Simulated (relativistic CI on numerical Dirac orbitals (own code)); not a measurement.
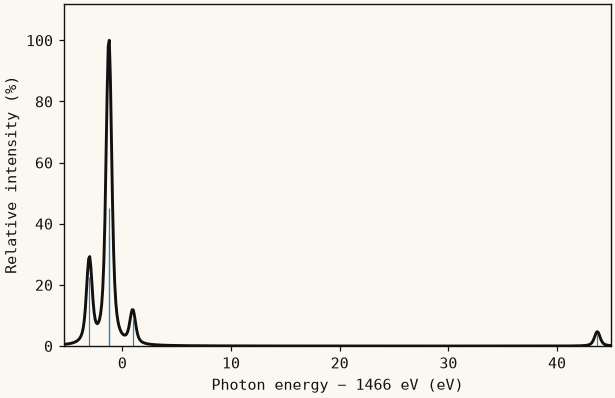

M₄,₅ X-ray absorption of Tm³⁺ (thulium, Z = 69), [Xe] 4f¹², in a field of D3h symmetry with B20 = 680, B40 = −270, B60 = −750, B66 = 50 cm⁻¹ (Wybourne parameters). Sticks are the strongest transitions, on a scale of their own. Multiplet model: relativistic Dirac–Coulomb–Breit theory, one configuration a step, Slater integrals scaled by 0.7, 10 K, Voigt broadening (Lorentzian 0.36 eV, Gaussian 0.4 eV full widths), computed with a radial Dirac CI code.

What does the spectrum show?

Answer. The main maxima lie at 1463.0 eV (29), 1464.8 eV (100) and 1466.9 eV (12), heights in % of the largest; the centroid is at 1466.1 eV. The lower edge holds 0.97 of the intensity (branching ratio, edges parted at 1488 eV), and the core spin-orbit splitting of the orbitals is 46.0 eV. The ground state has S = 0.99.

Known limits: free-ion energies, so absolute edge positions are off by a few eV from solids.
